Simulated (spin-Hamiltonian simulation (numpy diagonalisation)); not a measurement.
# Zeeman diagram of a spin-3/2 vacancy

Levels of a spin Hamiltonian for a vacancy with spin 3/2 with the field along y. Spin S = 3/2; g = 2.0023; D = 4.81 MHz.

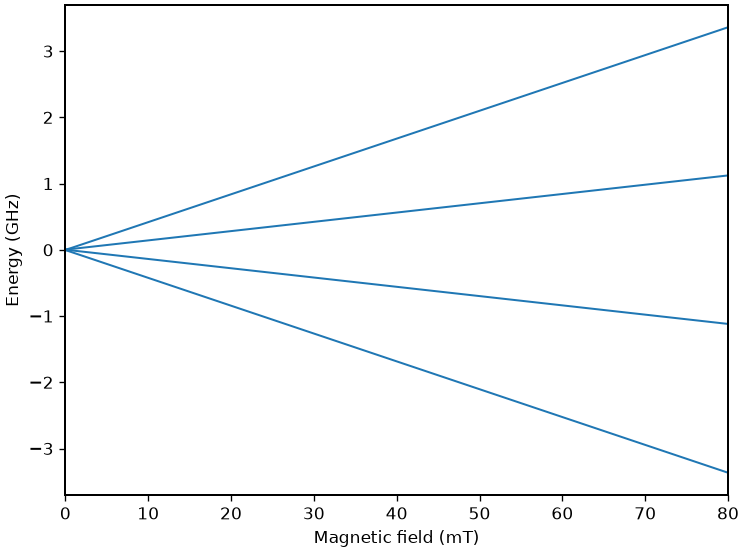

The diagram has 4 levels: 2S + 1 = 4 for the electron spin; the nucleus is left out. At zero field they fall into two groups, 9.62 MHz apart. The splitting is the zero-field splitting of the electron spin. Levels 2 and 3, counted from below, come closest at 0.1 mT, where 8.02 MHz still part them.

Unless a measurement is named, the values are calculated.
